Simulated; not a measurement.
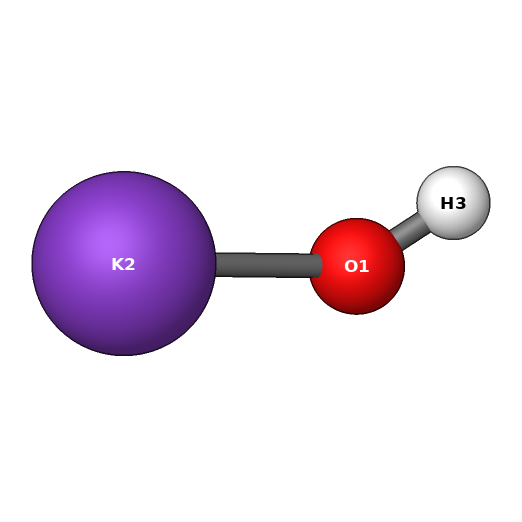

The questions are on Mulliken charges. Geometry: atoms displaced at random (about 0.015 Å) from a stationary point of GFN2-xTB. Properties computed with RKS BHLYP-D4/def2-TZVPP.

List the Mulliken charges.

```tsv
atom	value (e)
O1	−0.88
K2	0.73
H3	0.15
```

Mulliken values depend strongly on the basis set and can even reverse the polarity of a bond.

Cost: the BHLYP-D4/def2-TZVPP run behind this (3 atoms in its input) took 0.55 s of wall time on 4 threads (processor not recorded). The program was a development build.
